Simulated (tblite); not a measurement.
# Energy and gradient calculation, with input and output: BSiH₄OF (charge +1)

System: BSiH₄OF, charge +1, multiplicity 2.
Method: GFN1-xTB, R-SCC (tblite 0.8.0).

The geometry is that of the parent species in another charge or spin state. The geometry comes from this level: GFN2-xTB.

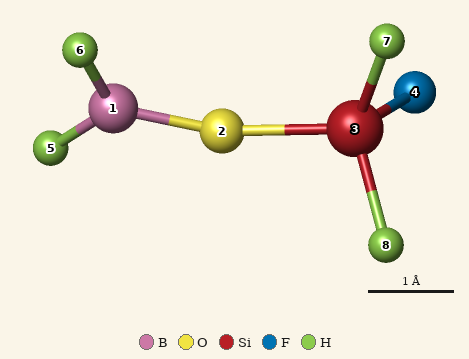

Fig. 1: The input geometry (ball-and-stick view, seen at a tilt; atoms are numbered from 1 in the order of the input). Bond lengths as drawn: B–H 1.18 Å, B–O 1.31 Å, F–Si 1.60 Å, H–Si 1.45 Å and O–Si 1.60 Å.

**The input (run.py)**
```python
import json
import numpy as np
from tblite.interface import Calculator
from tblite.interface import symbols_to_numbers

symbols = list(map(str, np.loadtxt("input.xyz", skiprows=2, usecols=0, dtype=str, ndmin=1)))
numbers = np.array(symbols_to_numbers(symbols))
positions = np.loadtxt("input.xyz", skiprows=2, usecols=(1, 2, 3), ndmin=2) / 0.529177210903

calc = Calculator("GFN1-xTB", numbers, positions, charge=1, uhf=1)
calc.set("accuracy", 0.1)
wfn = calc.singlepoint()

print(f"E(total): {wfn.get('energy') * 627.5095:.8f} kcal/mol")
eps = np.atleast_2d(wfn.get("orbital-energies")) * 27.211386
occ = np.atleast_2d(wfn.get("orbital-occupations"))
filled = occ.sum(axis=0) if eps.shape[0] == 1 else occ[0]
homo = np.nonzero(filled > 0.5)[0].max()
print("  MO   occupation   energy/eV")
for i in range(max(0, homo - 4), min(eps.shape[1], homo + 5)):
    print(f"{i + 1:4d} {filled[i]:10.4f} {eps[0, i]:12.4f}")
mu = wfn.get("dipole") * 2.541746
print(f"|mu|: {np.linalg.norm(mu):.4f} D, components " + " ".join(f"{c:.4f}" for c in mu))
q = wfn.get("charges")
g = wfn.get("gradient")
print("atom     charge      dE/dx        dE/dy        dE/dz   (Eh/bohr)")
for i, s in enumerate(symbols):
    print(f"{s:<2}{i + 1:<3} {q[i]:9.4f} {g[i, 0]:12.7f} {g[i, 1]:12.7f} {g[i, 2]:12.7f}")
print(f"gradient norm {np.linalg.norm(g):.6f} Eh/bohr")
out = {k: np.asarray(wfn.get(k)).tolist() for k in ("energy", "gradient", "charges", "dipole", "orbital-energies", "orbital-occupations")}
out.update(symbols=symbols, positions=(positions * 0.529177210903).tolist())
json.dump(out, open("results.json", "w"))
```

**File input.xyz**
```
8

B     -0.865260     1.364660    -0.226860
O     -0.379750     0.146550    -0.132460
Si     0.646070    -1.027950     0.242820
F      0.874390    -1.817000    -1.132610
H     -1.910290     1.512870    -0.748290
H     -0.262460     2.280970     0.210390
H      1.965520    -0.559120     0.632570
H     -0.068210    -1.900980     1.154450
```

Run on 1 thread of Intel Xeon @ 2.70GHz, 189 GiB of memory available, shared host.

Launch command:
```bash
python run.py
```

**Output**
```
------------------------------------------------------------
  cycle        total energy    energy error   density error
------------------------------------------------------------
      1     -14.57532151968  -1.4677694E+01   5.8806240E-01
      2     -14.83068407517  -2.5536256E-01   3.4945738E-01
      3     -14.79914038667   3.1543689E-02   1.9986187E-01
      4     -14.80010921686  -9.6883019E-04   1.5388009E-01
      5     -14.84802061434  -4.7911397E-02   9.1859335E-02
      6     -14.83371644608   1.4304168E-02   1.0877431E-01
      7     -14.85802596441  -2.4309518E-02   7.7003964E-02
      8     -14.88479199608  -2.6766032E-02   1.0417699E-02
      9     -14.88122174235   3.5702537E-03   2.8131073E-02
     10     -14.87592137720   5.3003652E-03   4.2497445E-02
     11     -14.88407421757  -8.1528404E-03   1.3227519E-02
     12     -14.88498280196  -9.0858438E-04   7.2212346E-04
     13     -14.88498342620  -6.2424077E-07   4.1692796E-04
     14     -14.88498224875   1.1774502E-06   6.2383520E-04
     15     -14.88498418591  -1.9371653E-06   9.0163185E-05
     16     -14.88498422687  -4.0953896E-08   5.3312040E-06
     17     -14.88498422699  -1.2435386E-10   9.7694887E-07
------------------------------------------------------------

 total:                                   0.006 sec
E(total): -9340.46900979 kcal/mol
  MO   occupation   energy/eV
   8     2.0000     -20.0513
   9     2.0000     -19.7925
  10     2.0000     -19.4137
  11     1.9866     -18.0919
  12     1.0134     -17.8694
  13     0.0000     -12.7667
  14     0.0000     -10.2426
  15     0.0000      -9.5951
  16     0.0000      -8.0456
|mu|: 2.8952 D, components 0.3633 1.4644 2.4710
atom     charge      dE/dx        dE/dy        dE/dz   (Eh/bohr)
B 1      0.5103    0.0069572    0.0024069    0.0035811
O 2     -0.3273   -0.0060431   -0.0190099   -0.0082171
Si3      0.6323   -0.0102256    0.0387881    0.0219693
F 4     -0.1681   -0.0006346   -0.0065844   -0.0188847
H 5      0.0711    0.0077242   -0.0059054    0.0018181
H 6      0.0618    0.0001152   -0.0081092    0.0008431
H 7      0.1189    0.0035457   -0.0024495   -0.0008853
H 8      0.1010   -0.0014391    0.0008635   -0.0002244
gradient norm 0.056667 Eh/bohr
```

**Summary**

| quantity | value |
| --- | --- |
| outcome | converged |
| total energy | −14.884984 hartree |
| basis functions | 29 |
| largest force | 2.352 eV/Å |
| peak memory | 0.067 GiB |

**Notes**

The record of the run, not the program, notes: no spin polarisation.

Run time: the tblite run behind this (8 atoms in its input) needed 0.21 s (wall time) on one thread of Intel Xeon at 2.7 GHz. The machine was shared, so the time is rough.
